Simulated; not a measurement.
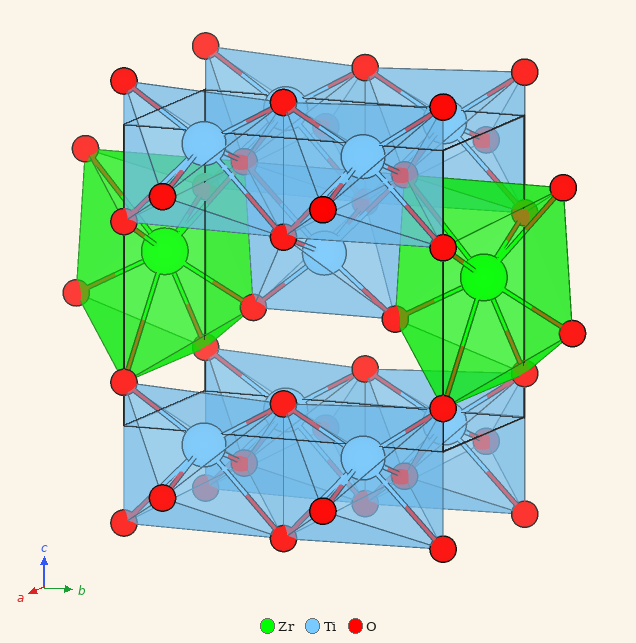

Polyhedral drawing of the structure, looking slightly off an axis. Lines trace the edges of the conventional unit cell. A few atoms beyond the faces are included.

ZrTi$_{3}$O$_{8}$, space group Pmm2 (No. 25), a = 3.703 Å, b = 6.336 Å, c = 5.582 Å, α = 90.00°, β = 90.00°, γ = 90.00°. The structure was taken from a structure type filled with these elements by a generator (whether the compound takes this form wasn't checked). Earlier steps of the study, as a rule a relaxation of our own, may have changed the cell and positions, so they can lie some per cent off the listed ones. An electronic-structure calculation with the program was run on it.

This one geometry was computed with an electronic-structure code (DFT, plane waves, PAW) at five levels of theory: PBE with spin-orbit coupling, HSE06, r2SCAN, PBE0 and PBE. It was relaxed beforehand with r2SCAN.

Which level gives the highest pressure at this volume, and what does that say about its equilibrium volume?

Answer. Highest: PBE with spin-orbit coupling (4.7 GPa) and PBE (4.7 GPa), which points to the largest equilibrium volume. Lowest, with the smallest volume: HSE06 (-2.5 GPa) and PBE0 (-2.6 GPa). Levels within 0.5 GPa of each other can't be told apart.

How does the band gap change with the level of theory?

Answer. PBE with spin-orbit coupling: a gap of 2.81 eV, indirect; PBE: a gap of 2.81 eV, indirect; r2SCAN: a gap of 3.19 eV, indirect; HSE06: a gap of 4.35 eV, indirect; PBE0: a gap of 5.11 eV, indirect.

Collect the results in a table.

Answer.
| level | cutoff (eV) | k-mesh of the run's cell | gap (eV) | pressure (GPa) |
| --- | --- | --- | --- | --- |
| PBE with spin-orbit coupling | 420 | 8×4×6 | 2.81 | 4.7 |
| HSE06 | 420 | 4×2×4 | 4.35 | -2.5 |
| r2SCAN | 500 | 8×4×6 | 3.19 | 0.0 |
| PBE0 | 420 | 4×2×4 | 5.11 | -2.6 |
| PBE | 420 | 8×4×6 | 2.81 | 4.7 |

Gaps are taken on the k-mesh, the band path or extra points of each run.

Cost: 5 timed runs behind this (inputs of 12 atoms) needed 4.7 to 48 s of wall time each (median 9 s), on one NVIDIA H100 GPU, with 2 threads of AMD EPYC 7R13 (Zen 3). For example: r2SCAN single point, 4.7 s; PBE band structure, 9 s; HSE06 single point, 47 s; PBE0 single point, 48 s. The times give a sense of scale, and aren't a controlled comparison. The hosts were shared, and the program was a development build.
